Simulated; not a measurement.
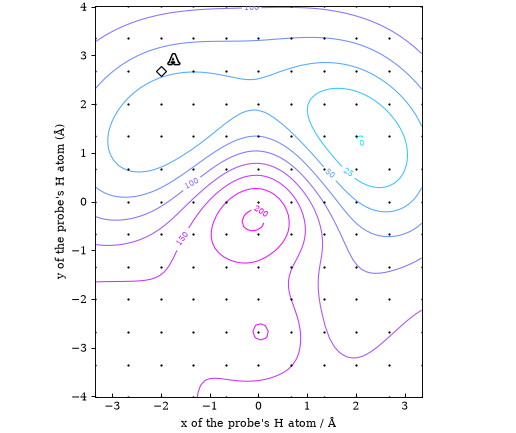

CH₃Br₂In (SMILES [CH3][In]([Br])[Br]) with the probe H2O. 
- The probe is moved over a plane parallel to the molecule's main plane, 2.74 Å above it.
- The first coordinate is: x of the probe's H atom; the second: y of the probe's H atom.
- Nothing is relaxed (molecule and probe rigid, the probe upright with H nearest the plane).
- The scan uses an 11 × 13 grid.
- Points are written as (first, second).
- Energies: meV, counted from the lowest grid point.
- Theory: RKS PBE-D4/def2-SVPD.

Drawn: contour lines labelled in meV (none above 200), dots at the grid points, the point A. Between grid points the surface is interpolated.

Question: Which way does the force act at A, and how strong is it?

Answer: A, at (−2.01 Å, 2.68 Å), is not a stationary point. The computed force is 0.042 eV/Å in the plane, pointing down in the picture (components 0.013 and −0.040 eV/Å).

Run time: the run behind this (10 atoms in its input) needed 54 min of wall time on one thread of Arm Neoverse N1. The host was shared, so the time is rough. The program was a development build.
